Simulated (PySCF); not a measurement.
**NMR shielding calculation, with input and output: C$_{4}$H$_{10}$B$_{2}$O$_{2}$Si**

- system: C$_{4}$H$_{10}$B$_{2}$O$_{2}$Si
- method: GIAO PBE0/pcSseg-1 NMR shielding, non-relativistic, gas phase (PySCF 2.14.0)

The geometry comes from this level: GFN2-xTB. It belongs to a series of runs on one base structure; here: H on B replaced by B(OMe)2. Figures and captions count atoms from 1; the log counts them from 0 in places.

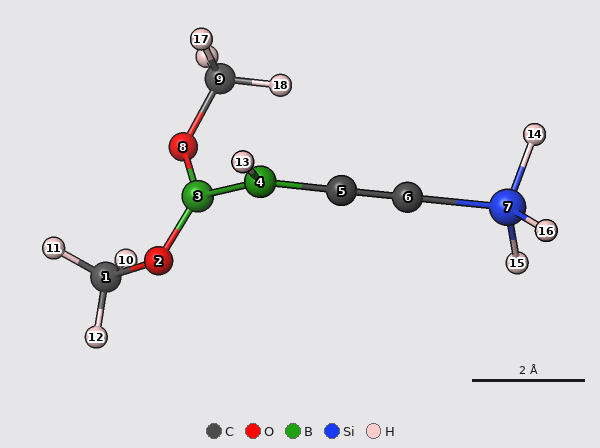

Fig. 1: The input geometry (ball-and-stick view, seen at a tilt; atoms are numbered from 1 in the order of the input).

Key numbers

| quantity | value |
| --- | --- |
| outcome | converged |
| total energy | −647.486092 hartree |
| HOMO | −7.38 eV |
| LUMO | −2.42 eV |
| dipole moment | 1.76 D |
| isotropic shielding, C | 15.2 to 133.8 ppm |
| isotropic shielding, O | 207.6 to 218.6 ppm |
| isotropic shielding, B | 16.6 to 70.4 ppm |
| isotropic shielding, Si | 448.4 ppm |
| isotropic shielding, H | 23.6 to 28.1 ppm |
| hardware | 1 CPU thread, shared host |
| wall time | 36 s |
| peak memory | 0.94 GiB |

Input
```
{"job": {"kind": "nmr", "xc": "PBE0", "basis": "pcSseg-1"}, "charge": 0, "multiplicity": 1}
C     -2.712154    -2.222495     0.222579
O     -1.587576    -1.718162     0.910447
B     -1.160844    -0.437807     0.770910
B      0.203653     0.072223     1.627955
C      1.517707     0.215352     0.932586
C      2.571948     0.337275     0.333754
Si     4.174889     0.526460    -0.560276
O     -1.888282     0.356498    -0.082766
C     -1.558587     1.691316    -0.355002
H     -2.731323    -1.867340    -0.809437
H     -3.631661    -1.901731     0.718987
H     -2.648083    -3.311468     0.241393
H      0.159021     0.377962     2.761046
H      4.228064     1.899606    -1.072809
H      4.222489    -0.436117    -1.664917
H      5.274889     0.284602     0.377788
H     -1.790734     2.330901     0.502443
H     -0.495832     1.800545    -0.591971
H     -2.157387     2.011632    -1.209516
```

The first line tells a small driver script what to run in PySCF; the rest is the geometry in Å.

Launched with:
```bash
OMP_NUM_THREADS=1 python <driver script> task.json out
```

The program's output
```
coarse grid: 16512 points
cycle   1  E = -647.2968388856  dE =  9.211e-01  |g| = 7.781e-01  |ddm| = 3.855e+00
cycle   2  E = -647.1787695113  dE =  1.181e-01  |g| = 1.125e+00  |ddm| = 1.536e+00
cycle   3  E = -647.4124226670  dE = -2.337e-01  |g| = 9.627e-02  |ddm| = 9.404e-01
cycle   4  E = -647.4135362149  dE = -1.114e-03  |g| = 5.989e-02  |ddm| = 1.072e-01
cycle   5  E = -647.4142685774  dE = -7.324e-04  |g| = 2.797e-02  |ddm| = 6.113e-02
cycle   6  E = -647.4144768965  dE = -2.083e-04  |g| = 5.183e-03  |ddm| = 2.410e-02
cycle   7  E = -647.4144838279  dE = -6.931e-06  |g| = 1.069e-03  |ddm| = 6.080e-03
final grid: 155312 points
cycle   8  E = -647.4860639409  dE = -3.218e-05  |g| = 1.208e-02  |ddm| = 3.078e-02
cycle   9  E = -647.4860401615  dE =  2.378e-05  |g| = 1.689e-02  |ddm| = 1.806e-02
cycle  10  E = -647.4860916820  dE = -5.152e-05  |g| = 1.312e-03  |ddm| = 1.064e-02
cycle  11  E = -647.4860920555  dE = -3.735e-07  |g| = 2.638e-04  |ddm| = 1.256e-03
cycle  12  E = -647.4860920616  dE = -6.143e-09  |g| = 2.115e-04  |ddm| = 3.151e-04
cycle  13  E = -647.4860920725  dE = -1.084e-08  |g| = 4.991e-05  |ddm| = 1.683e-04
cycle  14  E = -647.4860920732  dE = -6.876e-10  |g| = 9.678e-06  |ddm| = 5.117e-05
```

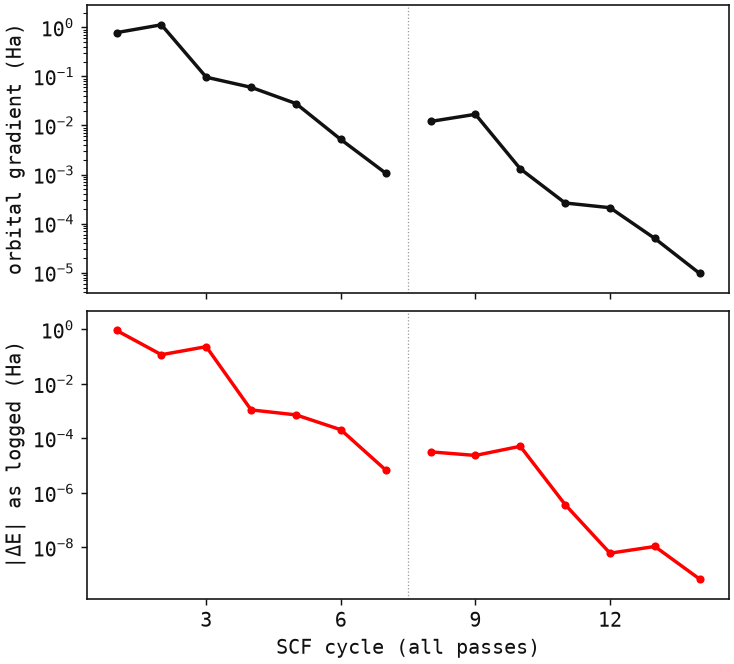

Fig. 2: Convergence of the self-consistent field: orbital gradient and size of the energy change against the SCF cycle. The dotted line marks the change from a coarse to the final integration grid. The first 7 cycles use a coarse grid, the final grid takes over at cycle 8, and the field converges after 14 cycles in all.

```
converged SCF energy = -647.4860920732

GIAO shielding tensors (ppm)
atom      isotropic    diamagn.    paramagn.     s11        s22        s33       span
  0 C      133.844     242.886    -109.041    105.314    115.345    180.874     75.559
  1 O      218.612     396.290    -177.679     81.986    227.003    346.847    264.861
  2 B       70.394     201.221    -130.827     50.997     63.092     97.093     46.097
  3 B       16.594     199.295    -182.702    -97.413      4.222    142.971    240.384
  4 C       56.979     260.536    -203.557    -58.778    -51.882    281.595    340.373
  5 C       15.238     266.675    -251.438    -30.926     20.502     56.136     87.061
  6 Si     448.394     882.425    -434.031    436.363    447.555    461.264     24.901
  7 O      207.562     397.519    -189.957     14.094    269.951    338.642    324.548
  8 C      132.542     246.919    -114.378    107.030    108.170    182.424     75.394
  9 H       27.560      30.482      -2.922     23.678     26.783     32.218      8.540
 10 H       28.051      27.367       0.684     24.209     25.891     34.053      9.844
 11 H       28.034      27.785       0.248     24.193     26.275     33.633      9.440
 12 H       23.595      30.063      -6.468     16.733     26.756     27.296     10.563
 13 H       27.198      29.095      -1.897     24.240     25.788     31.567      7.327
 14 H       27.186      29.772      -2.586     23.840     25.941     31.777      7.937
 15 H       27.200      27.772      -0.572     23.863     25.554     32.183      8.320
 16 H       28.011      29.981      -1.970     24.513     25.996     33.524      9.011
 17 H       27.537      33.304      -5.767     22.864     27.827     31.920      9.056
 18 H       27.811      29.607      -1.795     24.253     25.953     33.227      8.974
```

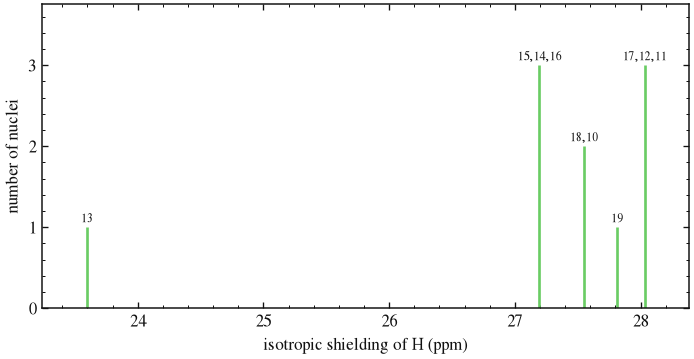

Fig. 3: Isotropic shieldings of the hydrogen nuclei in this fixed geometry, labelled by atom number; shielding grows to the right, so chemical shift grows to the left. The least shielded is H13 (23.6 ppm), the most shielded H11 (28.1 ppm).

Hardware used: one thread of Arm Neoverse V2. The machine was shared with other jobs.
